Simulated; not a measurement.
**Au2Br: one candidate structure**

Where does Au2Br go from the start given, tetragonal zirconia type (P4_2/nmc, No. 137)?

Computed with an electronic-structure code (DFT PBE, scalar-relativistic, plane waves, PAW, unless a step's input says otherwise).

2 further runs of the same task are left out: 2 set aside as unsound or not needed.

### Step 1. The starting structure

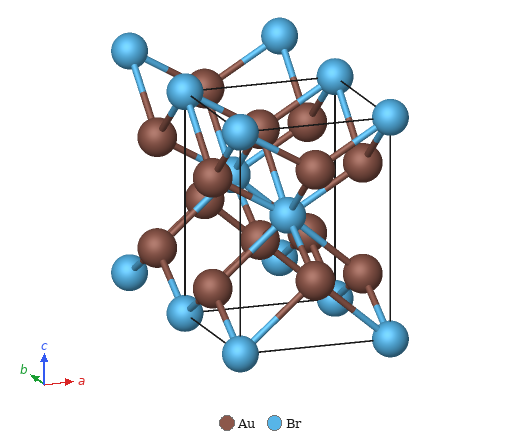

The starting structure, seen slightly off an axis (gold brown, bromine blue). 1×2×1 cells are drawn. Atoms on the faces are drawn again on the opposite ones.

As a file:

```cif
data_structure
_symmetry_space_group_name_H-M 'P 1'
_symmetry_Int_Tables_number 1
_cell_length_a 4.6207
_cell_length_b 4.6207
_cell_length_c 6.6521
_cell_angle_alpha 90.000
_cell_angle_beta 90.000
_cell_angle_gamma 90.000
_cell_volume 142.03
loop_
_atom_site_label
_atom_site_type_symbol
_atom_site_fract_x
_atom_site_fract_y
_atom_site_fract_z
_atom_site_occupancy
Au1 Au 0.00000 0.50000 0.20300 1
Au2 Au 0.00000 0.50000 0.70300 1
Au3 Au 0.50000 0.00000 0.29700 1
Au4 Au 0.50000 0.00000 0.79700 1
Br1 Br 0.00000 0.00000 0.00000 1
Br2 Br 0.50000 0.50000 0.50000 1
```

This is candidate A: tetragonal zirconia type (P4_2/nmc, No. 137).

### Step 2. Probe: one point at the start (candidate A)

The input, input.yaml:

```yaml
crystal:
  lattice:
    - [4.6207308659, 0.0, 0.0]
    - [0.0, 4.6207308659, 0.0]
    - [0.0, 0.0, 6.652074106]
  atoms:
    - { symbol: Au, position: [0.0, 0.5, 0.203] }
    - { symbol: Au, position: [0.0, 0.5, 0.703] }
    - { symbol: Au, position: [0.5, 0.0, 0.297] }
    - { symbol: Au, position: [0.5, 0.0, 0.797] }
    - { symbol: Br, position: [0.0, 0.0, 0.0] }
    - { symbol: Br, position: [0.5, 0.5, 0.5] }
basis:
  ecutwfc: 420
kpoints:
  mp_grid: { grid: [4, 4, 4] }
hamiltonian:
  xc: pbe
scf:
  occupations: { method: gaussian, width: 0.1 }
  lower_state_search: "off"
output:
  forces: true
  stress: true
  eigenvalues: true
```

On the command line:

```
$ dft run input.yaml --threads 1 --pin off --max-ram 2560MiB --backend cpu --events-out ev --progress --plain --runs-dir out
```

Output, shortened:

```text
Warning: RAYON_NUM_THREADS=1 ignored (pool sized by the plan → 1); use --threads N
[...]
Pseudopotentials: kind: paw
Pseudopotential: Au, paw, valence charge 19, recommended cutoff 420 eV (normal), Au.paw
Pseudopotential: Br, paw, valence charge 7, recommended cutoff 420 eV (normal), Br.paw
Functional definition: PBE
[...]
Crystal: 6 atoms, lattice volume = 142.029 Å³
Basis set: ecut = 420 eV, 2767 PW (Γ), exchange–correlation on 64×64×90 points (8 copies of the dense FFT grid, shifted against one another)
Bands: 54, of which v1, the nominal top of the filled ones, is band 45 counted from 1 (44 counted from 0)
Symmetry: 16 space group operations
Space group: P42/nmc (ITA 137), of the structure as read, at distance tolerance 5.2e-5 Å
k-points: 18 of 64
[...]
SCF iter   1: F=—  HF=-58159.867490 eV  |F-HF|=—  |Δ(HF+E_count)|=         —  Δρ=2.88e-3  dr2=1.42e-2  ethr=1.77e-3  ⟨swp⟩=7.7  Hψ=3900  notcnv=0  defer=5
[...]
SCF iter   6: F=-58159.868461 eV  HF=-58159.868461 eV  |F-HF|=2.14e-8  |Δ(HF+E_count)|=   2.64e-7  Δρ=5.97e-6  dr2=5.18e-8  ethr=1.11e-10  ⟨swp⟩=8.6  Hψ=5003  notcnv=0
[...]
SCF converged after 6 iterations
Free energy (F): -58159.868461 eV
[...]
E sigma→0 (E₀):  -58159.863723 eV
Entropy (-TS):   -0.009475 eV (-1.579 meV/atom)
Fermi energy:    11.510721 eV
[...]
--- Forces (eV/Å), atoms counted from 1 ---
  atom   1  Au     0.00000000     0.00000000     0.26219952
  atom   2  Au     0.00000000     0.00000000     0.26219952
  atom   3  Au     0.00000000     0.00000000    -0.26219952
  atom   4  Au     0.00000000     0.00000000    -0.26219952
  atom   5  Br    -0.00000000     0.00000000     0.00000000
  atom   6  Br    -0.00000000     0.00000000    -0.00000000
[...]
--- Stress (GPa, compression-positive) ---
        3.245299       0.000000       0.000000
        0.000000       3.245299       0.000000
        0.000000       0.000000       2.206677
  P = ⅓ Tr σ = 2.8991 GPa (28.991 kbar)
--- Band table (eV; the first three rows and the last of 18) ---
[...]
```

It took 3.3 s on 1 thread of Intel Xeon 6975P-C (Granite Rapids), shared host; peak memory 0.44 GiB.

The probe gives pressure 2.9 GPa, largest force 0.26 eV/Å, gap on this mesh none (metal). The gap decides the next run's mesh: 8×8×6 points.

### Step 3. The relaxation (candidate A)

input.yaml: that of step 2 with these lines changed.

```diff
@@ -15,3 +15,3 @@
 kpoints:
-  mp_grid: { grid: [4, 4, 4] }
+  mp_grid: { grid: [8, 8, 6] }
 hamiltonian:
@@ -20,3 +20,2 @@
   occupations: { method: gaussian, width: 0.1 }
-  lower_state_search: "off"
 output:
@@ -25 +24,6 @@
   eigenvalues: true
+relax:
+  adjacent_minimum: "off"
+  f_tol: 0.01
+  max_steps: 80
+  cell: { stress_tol: 0.05 }
```

On the command line:

```
$ dft run input.yaml --threads 1 --pin off --max-ram 2560MiB --backend cpu --events-out ev --progress --plain --runs-dir out
```

Output:

```text
Warning: RAYON_NUM_THREADS=1 ignored (pool sized by the plan → 1); use --threads N
Engine: dft, x86_64-unknown-linux-gnu
Pseudopotentials: kind: paw
Pseudopotential: Au, paw, valence charge 19, recommended cutoff 420 eV (normal), Au.paw
Pseudopotential: Br, paw, valence charge 7, recommended cutoff 420 eV (normal), Br.paw
Functional definition: PBE
  parameter kappa = 0.804
  parameter beta = 0.06672455060314922
  exchange = pbe_x(kappa = kappa, mu = beta*pi^2/3)
  correlation = pbe_c(beta = beta)
Crystal: 6 atoms, lattice volume = 142.029 Å³
Basis set: ecut = 420 eV, 2767 PW (Γ), exchange–correlation on 64×64×90 points (8 copies of the dense FFT grid, shifted against one another)
Bands: 54, of which v1, the nominal top of the filled ones, is band 45 counted from 1 (44 counted from 0)
Symmetry: 16 space group operations
Space group: P42/nmc (ITA 137), of the structure as read, at distance tolerance 5.2e-5 Å
k-points: 60 of 384
Non-local potential: Au, projectors of the file, l = 0: 3, l = 1: 2, l = 2: 2, l = 3: 1
Non-local potential: Br, projectors of the file, l = 0: 2, l = 1: 2, l = 2: 2
PAW form: soft (Blöchl's): semilocal exchange-correlation on the pseudo side does not see the compensation charge
PAW one-centre angular grid: Au, 590 points (default); XC on 64 Gauss nodes
PAW one-centre angular grid: Br, 110 points (default); XC on 64 Gauss nodes
Initial density: superposition of atomic densities (neutral atoms: chi_scale 0, normalization atom), corrected by the library's trained network
Initial wavefunctions: pseudopotential atomic-orbital guess
Functional: x = pbe(κ = 0.804, μ = 0.2195149727645171), c = pbe(β = 0.06672455060314922)
SCF iter   1: F=—  HF=-58159.898514 eV  |F-HF|=—  |Δ(HF+E_count)|=         —  Δρ=2.71e-3  dr2=1.20e-2  ethr=1.77e-3  ⟨swp⟩=7.5  Hψ=12959  notcnv=0  defer=8
preconditioner: auto → LDOS  [metal: Δε(μ)=0.068 eV  Ē_g=8.450 eV  σ=0.100 eV  W_gap=0.34  n_scr=36 (ndim 8)  ℏωp=23.7 eV  f_vac=0.064  D(μ)=2.10/eV (n_scr^D=6)  β→1.0]
SCF iter   2: F=—  HF=-58159.900779 eV  |F-HF|=—  |Δ(HF+E_count)|=   2.27e-3  Δρ=9.09e-4  dr2=9.90e-4  ethr=1.34e-5  ⟨swp⟩=2.7  Hψ=5788  notcnv=0  defer=28
SCF iter   3: F=—  HF=-58159.900891 eV  |F-HF|=—  |Δ(HF+E_count)|=   1.12e-4  Δρ=7.03e-4  dr2=7.89e-4  ethr=1.10e-6  ⟨swp⟩=2.4  Hψ=5726  notcnv=0  defer=28
SCF iter   4: F=—  HF=-58159.900696 eV  |F-HF|=—  |Δ(HF+E_count)|=   1.95e-4  Δρ=2.22e-4  dr2=8.40e-5  ethr=8.77e-7  ⟨swp⟩=2.0  Hψ=4190  notcnv=0  defer=28
SCF iter   5: F=—  HF=-58159.900641 eV  |F-HF|=—  |Δ(HF+E_count)|=   5.46e-5  Δρ=5.65e-5  dr2=5.46e-6  ethr=9.34e-8  ⟨swp⟩=2.1  Hψ=4579  notcnv=0  defer=28
SCF iter   6: F=—  HF=-58159.900640 eV  |F-HF|=—  |Δ(HF+E_count)|=   8.58e-7  Δρ=8.86e-6  dr2=1.44e-7  ethr=6.07e-9  ⟨swp⟩=2.0  Hψ=4853  notcnv=0  defer=28
SCF iter   7: F=-58159.900640 eV  HF=-58159.900640 eV  |F-HF|=1.10e-9  |Δ(HF+E_count)|=   1.38e-8  Δρ=1.56e-6  dr2=4.10e-9  ethr=1.11e-10  ⟨swp⟩=9.9  Hψ=13710  notcnv=0
SCF 1 converged in 7 iterations: F = -58159.900640 eV  dr2 = 4.10e-9
relax step   1: F+E_penalty+E_count = -58159.90064048 eV  Δ(F+E_penalty+E_count) = +0.000e0 eV  max|allowed force component| = 2.632e-1 eV/Å  Δτ_max = 0.0000 Å  P = +2.863 GPa  Ω = 142.029 Å³  (7 SCF iters, dr2 threshold 1.00e-7 eV, accepted)
[... from here on, the SCF cycles and remarks between the steps are left out ...]
relax step   2: F+E_penalty+E_count = -58159.99098587 eV  Δ(F+E_penalty+E_count) = -9.035e-2 eV  max|allowed force component| = 9.796e-2 eV/Å  Δτ_max = 0.0566 Å  P = -0.957 GPa  Ω = 151.288 Å³  energy of the carried Pulay correction = -1.883e-3 eV  (6 SCF iters, dr2 threshold 6.00e-7 eV, accepted)
relax step   3: F+E_penalty+E_count = -58160.02315877 eV  Δ(F+E_penalty+E_count) = -3.217e-2 eV  max|allowed force component| = 8.848e-2 eV/Å  Δτ_max = 0.0403 Å  P = -0.444 GPa  Ω = 148.820 Å³  energy of the carried Pulay correction = -1.393e-3 eV  (5 SCF iters, dr2 threshold 6.00e-7 eV, accepted)
relax step   4: F+E_penalty+E_count = -58160.11467879 eV  Δ(F+E_penalty+E_count) = -9.152e-2 eV  max|allowed force component| = 2.874e-2 eV/Å  Δτ_max = 0.1312 Å  P = +0.948 GPa  Ω = 143.409 Å³  energy of the carried Pulay correction = -2.883e-4 eV  (6 SCF iters, dr2 threshold 6.00e-7 eV, accepted)
relax step   5: F+E_penalty+E_count = -58160.28164658 eV  Δ(F+E_penalty+E_count) = -1.670e-1 eV  max|allowed force component| = 1.379e-3 eV/Å  Δτ_max = 0.0978 Å  P = +1.579 GPa  Ω = 141.738 Å³  energy of the carried Pulay correction = +6.134e-5 eV  (6 SCF iters, dr2 threshold 6.00e-7 eV, accepted)
relax step   6: F+E_penalty+E_count = -58160.51084176 eV  Δ(F+E_penalty+E_count) = -2.292e-1 eV  max|allowed force component| = 1.464e-2 eV/Å  Δτ_max = 0.0796 Å  P = +2.524 GPa  Ω = 140.749 Å³  energy of the carried Pulay correction = +2.702e-4 eV  (6 SCF iters, dr2 threshold 6.00e-7 eV, accepted)
relax step   7: F+E_penalty+E_count = -58160.69361932 eV  Δ(F+E_penalty+E_count) = -1.828e-1 eV  max|allowed force component| = 6.475e-2 eV/Å  Δτ_max = 0.0728 Å  P = +2.283 GPa  Ω = 144.995 Å³  energy of the carried Pulay correction = -6.163e-4 eV  (6 SCF iters, dr2 threshold 6.00e-7 eV, accepted)
relax step   8: F+E_penalty+E_count = -58160.79634172 eV  Δ(F+E_penalty+E_count) = -1.027e-1 eV  max|allowed force component| = 1.375e-1 eV/Å  Δτ_max = 0.2000 Å  P = +0.514 GPa  Ω = 149.408 Å³  energy of the carried Pulay correction = -1.510e-3 eV  (5 SCF iters, dr2 threshold 6.00e-7 eV, accepted)
relax step   9: F+E_penalty+E_count = -58160.90296620 eV  Δ(F+E_penalty+E_count) = -1.066e-1 eV  max|allowed force component| = 1.844e-1 eV/Å  Δτ_max = 0.1953 Å  P = +0.488 GPa  Ω = 150.234 Å³  energy of the carried Pulay correction = -1.675e-3 eV  (6 SCF iters, dr2 threshold 6.00e-7 eV, accepted)
relax step  10: F+E_penalty+E_count = -58161.03051157 eV  Δ(F+E_penalty+E_count) = -1.275e-1 eV  max|allowed force component| = 2.089e-1 eV/Å  Δτ_max = 0.1953 Å  P = +0.777 GPa  Ω = 150.755 Å³  energy of the carried Pulay correction = -1.778e-3 eV  (6 SCF iters, dr2 threshold 6.00e-7 eV, accepted)
relax step  11: F+E_penalty+E_count = -58161.16986467 eV  Δ(F+E_penalty+E_count) = -1.394e-1 eV  max|allowed force component| = 2.131e-1 eV/Å  Δτ_max = 0.1954 Å  P = +0.757 GPa  Ω = 151.923 Å³  energy of the carried Pulay correction = -2.008e-3 eV  (6 SCF iters, dr2 threshold 6.00e-7 eV, accepted)
relax step  12: F+E_penalty+E_count = -58161.30203070 eV  Δ(F+E_penalty+E_count) = -1.322e-1 eV  max|allowed force component| = 1.848e-1 eV/Å  Δτ_max = 0.1954 Å  P = +0.664 GPa  Ω = 153.054 Å³  energy of the carried Pulay correction = -2.229e-3 eV  (6 SCF iters, dr2 threshold 6.00e-7 eV, accepted)
relax step  13: F+E_penalty+E_count = -58161.40698620 eV  Δ(F+E_penalty+E_count) = -1.050e-1 eV  max|allowed force component| = 1.262e-1 eV/Å  Δτ_max = 0.1950 Å  P = -0.033 GPa  Ω = 155.337 Å³  energy of the carried Pulay correction = -2.670e-3 eV  (7 SCF iters, dr2 threshold 6.00e-7 eV, accepted)
relax step  14: F+E_penalty+E_count = -58161.46286204 eV  Δ(F+E_penalty+E_count) = -5.588e-2 eV  max|allowed force component| = 5.241e-2 eV/Å  Δτ_max = 0.1942 Å  P = -0.350 GPa  Ω = 156.465 Å³  energy of the carried Pulay correction = -2.885e-3 eV  (6 SCF iters, dr2 threshold 6.00e-7 eV, accepted)
relax step  15: F+E_penalty+E_count = -58161.18942211 eV  Δ(F+E_penalty+E_count) = +2.734e-1 eV  max|allowed force component| = 1.967e-2 eV/Å  Δτ_max = 0.1914 Å  P = +7.235 GPa  Ω = 142.070 Å³  energy of the carried Pulay correction = -8.459e-6 eV  (7 SCF iters, dr2 threshold 4.93e-7 eV, rejected (line search))
relax step  16: F+E_penalty+E_count = -58161.47379867 eV  Δ(F+E_penalty+E_count) = -1.094e-2 eV  max|allowed force component| = 1.452e-2 eV/Å  Δτ_max = 0.0913 Å  P = -0.046 GPa  Ω = 155.788 Å³  energy of the carried Pulay correction = -2.756e-3 eV  (10 SCF iters, accepted)
relax step  17: F+E_penalty+E_count = -58161.47481710 eV  Δ(F+E_penalty+E_count) = -1.018e-3 eV  max|allowed force component| = 3.318e-3 eV/Å  Δτ_max = 0.0272 Å  P = -0.003 GPa  Ω = 155.699 Å³  energy of the carried Pulay correction = -2.739e-3 eV  (5 SCF iters, dr2 threshold 4.65e-8 eV, accepted)
relax step  18: F+E_penalty+E_count = -58161.52968537 eV  Δ(F+E_penalty+E_count) = -5.487e-2 eV  max|allowed force component| = 3.319e-3 eV/Å  Δτ_max = 0.0000 Å  P = +0.735 GPa  Ω = 155.699 Å³  stress off target by 1.09e0 GPa  SCF on the basis re-selected at this cell (its energy is not comparable with the rows above)  (9 SCF iters)
relax step  19: F+E_penalty+E_count = -58161.53788160 eV  Δ(F+E_penalty+E_count) = -8.196e-3 eV  max|allowed force component| = 9.650e-4 eV/Å  Δτ_max = 0.0058 Å  P = +0.215 GPa  Ω = 157.342 Å³  energy of the carried Pulay correction = -3.145e-4 eV  (5 SCF iters, dr2 threshold 6.00e-7 eV, accepted)
relax step  20: F+E_penalty+E_count = -58161.53857889 eV  Δ(F+E_penalty+E_count) = -6.973e-4 eV  max|allowed force component| = 2.736e-4 eV/Å  Δτ_max = 0.0016 Å  P = +0.012 GPa  Ω = 158.027 Å³  energy of the carried Pulay correction = -4.482e-4 eV  (5 SCF iters, dr2 threshold 2.52e-7 eV, accepted)
relax step  21: F+E_penalty+E_count = -58161.53900224 eV  Δ(F+E_penalty+E_count) = -4.233e-4 eV  max|allowed force component| = 2.751e-4 eV/Å  Δτ_max = 0.0000 Å  P = +0.007 GPa  Ω = 158.027 Å³  stress off target by 1.29e-2 GPa  SCF on the basis re-selected at this cell (its energy is not comparable with the rows above)  (6 SCF iters)
basis re-selected at this cell: Δ(F+E_penalty+E_count) = -4.233e-4 eV, ΔP = -0.004 GPa vs the last step (what re-selecting the basis moved, of the pressure what is left beyond the Pulay correction that the steps carried, after the strain that the cell walked since its last selection, with what the two solves' SCF thresholds leave and, on support functions, any second-order correction that the steps lacked; it is no measure of the basis error at this ecutwfc). The dense FFT grid was sized anew with the basis: this SCF ran on 40×40×40 points, the steps before it on 36×36×40, so part of this shift can come from that change (see relax.cell in the input reference). This SCF's stress stands 1.29e-2 GPa from its target on what of the cell is left free (relax.cell.stress_tol is 5.00e-2 GPa) and its largest allowed force component is 2.75e-4 eV/Å (relax.f_tol is 1.00e-2 eV/Å): within both
SCF converged after 6 iterations
Free energy (F): -58161.539002 eV
Harris-Foulkes:  -58161.539002 eV  (|F-HF|=2.18e-11)
Internal energy: -58161.533287 eV  (E = F + TS)
E sigma→0 (E₀):  -58161.536144 eV
Entropy (-TS):   -0.005716 eV (-0.953 meV/atom)
Fermi energy:    9.399400 eV
--- Per-component energies (eV) ---
  E_band       = -1582.828410
  E_kinetic    = 2684.322834
  E_local      = -11621.962406  (includes V_loc(G=0)·N_el)
  E_nonlocal   = 439.581101
  E_hartree    = 4845.245956
  E_xc         = -1433.863114
  E_vxc        = -1298.398800  (∫ρ·V_xc dr)
  E_paw        = -43324.360240  (= ΣΔE_a)
  E_vpaw       = -1476.868516  (= ΣTr[D̂ρ^β])
  E_aug_tail   = 0.005595  (compensation charges beyond the density's cutoff)
  E_ewald      = -9750.503013
  E_smearing   = -0.005716  (= −TS)
  E_closure    = 0.000000  (closes the sum)
  Σ components = -58161.539002   (vs F -58161.539002, Δ=0.00e0)
--- Forces (eV/Å), atoms counted from 1 ---
  atom   1  Au     0.00000000     0.00000000     0.00027507
  atom   2  Au     0.00000000     0.00000000     0.00027507
  atom   3  Au     0.00000000     0.00000000    -0.00027507
  atom   4  Au     0.00000000     0.00000000    -0.00027507
  atom   5  Br     0.00000000     0.00000000    -0.00000000
  atom   6  Br     0.00000000     0.00000000     0.00000000
  max |Σ_I F_I| component: 1.63e-19 eV/Å
--- Stress (GPa, compression-positive) ---
        0.012908       0.000000       0.000000
        0.000000       0.012908       0.000000
        0.000000       0.000000      -0.003586
  P = ⅓ Tr σ = 0.0074 GPa (0.074 kbar)
--- Band table (eV; the first three rows and the last of 60) ---
  k-point 0: bands = ["-95.1820", "-95.1819", "-95.1719", "-95.1718", "-46.8193", "-46.8189", "-46.7577", "-46.7577", "-46.7574", "-46.7574", "-46.5901", "-46.5899", "-46.4711", "-46.4711", "-46.4710", "-46.4710", "-6.7745", "-6.6405", "3.6526", "3.8280", "4.5947", "4.5947", "5.0367", "5.0367", "5.2038", "5.2038", "5.4172", "5.4172", "5.4855", "5.5170", "5.9905", "6.0929", "6.1615", "6.2712", "6.2950", "6.3139", "6.7059", "6.9692", "7.0805", "7.1243", "7.3908", "7.3908", "7.4818", "7.4818", "7.7503", "8.1838", "12.3231", "13.2589", "13.6058", "14.2181", "14.4902", "14.4902", "15.8112", "15.8112"]
[... 3 lines left out ...]
--- Relaxed structure (19 steps of the walk, 18 accepted, 2 SCFs on fresh bases) ---
  F+E_penalty+E_count = -58161.53900224 eV   max|allowed force component| = 2.751e-4 eV/Å   (the final SCF, on the basis selected at the relaxed cell)
  cell:  # Å, volume = 158.0275 Å³
    - [5.390868161652889, 8.954698900680377e-34, 0.0]
    - [8.954698900680377e-34, 5.390868161652889, 0.0]
    - [0.0, 0.0, 5.43769933329935]
  atoms:
    - { symbol: Au, position: [-1.6159218818663748e-35, 0.49999999999999994, 0.49990387217449794] }
    - { symbol: Au, position: [-1.2088886622526786e-35, 0.49999999999999994, 0.9999038721744979] }
    - { symbol: Au, position: [0.49999999999999994, 1.5647035350649844e-35, 9.612782550209836e-5] }
    - { symbol: Au, position: [0.49999999999999994, -6.454868474373865e-36, 0.5000961278255018] }
    - { symbol: Br, position: [2.242753040071467e-35, 1.0294548512729736e-35, 1.7385289142746527e-18] }
    - { symbol: Br, position: [0.49999999999999994, 0.49999999999999994, 0.49999999999999994] }
```

It took 4.7 min on 1 thread of Intel Xeon 6975P-C (Granite Rapids), shared host; peak memory 0.66 GiB.

Relaxation path:

| step | energy from step 1 (eV/cell) | largest force component (eV/Å) | pressure (GPa) | volume (Å³) |
| --- | --- | --- | --- | --- |
| 1 | 0.0000 | 0.2632 | 2.86 | 142.03 |
| 2 | -0.0903 | 0.0980 | -0.96 | 151.29 |
| 3 | -0.1225 | 0.0885 | -0.44 | 148.82 |
| 4 | -0.2140 | 0.0287 | 0.95 | 143.41 |
| 5 | -0.3810 | 0.0014 | 1.58 | 141.74 |
| 6 | -0.6102 | 0.0146 | 2.52 | 140.75 |
| 7 | -0.7930 | 0.0647 | 2.28 | 144.99 |
| 8 | -0.8957 | 0.1375 | 0.51 | 149.41 |
| 9 | -1.0023 | 0.1844 | 0.49 | 150.23 |
| 10 | -1.1299 | 0.2089 | 0.78 | 150.75 |
| 11 | -1.2692 | 0.2131 | 0.76 | 151.92 |
| 12 | -1.4014 | 0.1848 | 0.66 | 153.05 |
| 13 | -1.5063 | 0.1262 | -0.03 | 155.34 |
| 14 | -1.5622 | 0.0524 | -0.35 | 156.46 |
| 15 | -1.2888 | 0.0197 | 7.24 | 142.07 |
| 16 | -1.5732 | 0.0145 | -0.05 | 155.79 |
| 17 | -1.5742 | 0.0033 | 0.00 | 155.70 |
| 18 | -1.6290 | 0.0033 | 0.73 | 155.70 |
| 19 | -1.6372 | 0.0010 | 0.21 | 157.34 |
| 20 | -1.6379 | 0.0003 | 0.01 | 158.03 |
| 21 | -1.6384 | 0.0003 | 0.01 | 158.03 |

Step 1 is the start. Steps 18, 21 each repeat the geometry before them on a plane-wave basis chosen anew, so the energy can jump there without any move. Step 15 was tried and not accepted.

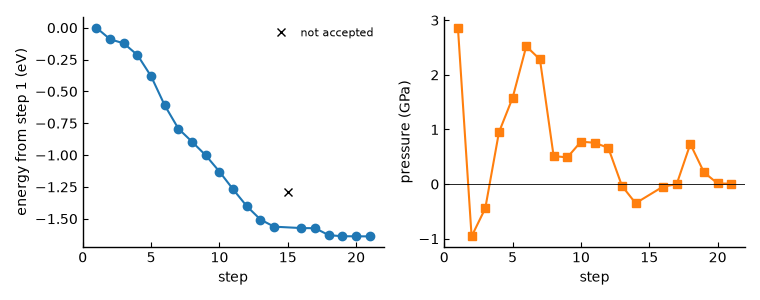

Energy and pressure along the relaxation.

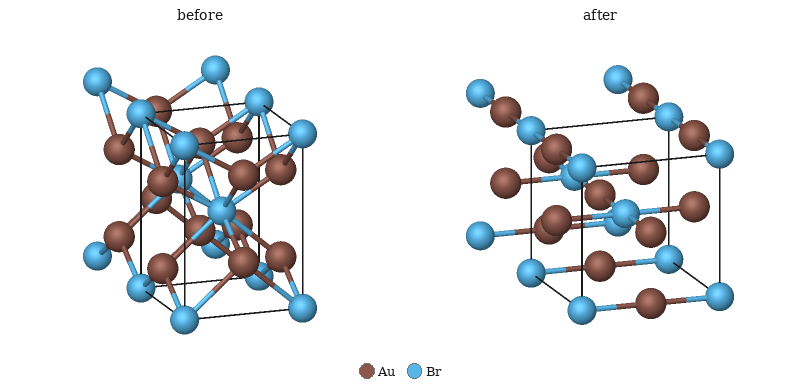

The structure before (left) and after (right) the relaxation, drawn at the same scale.

|  | before | after | change |
| --- | --- | --- | --- |
| a (Å) | 4.621 | 5.391 | +16.7 % |
| b (Å) | 4.621 | 5.391 | +16.7 % |
| c (Å) | 6.652 | 5.438 | -18.3 % |
| volume (Å³/atom) | 23.67 | 26.34 | +11.3 % |
| shortest distance (Å) | 2.676 | 2.695 | +0.7 % |
| space group (0.01 Å) | P4_2/nmc | I4/mmm | changed |

Forces and stress were held to the start's 16 operations: a distortion of lower symmetry was not tested.

[end of part 1 of 2]
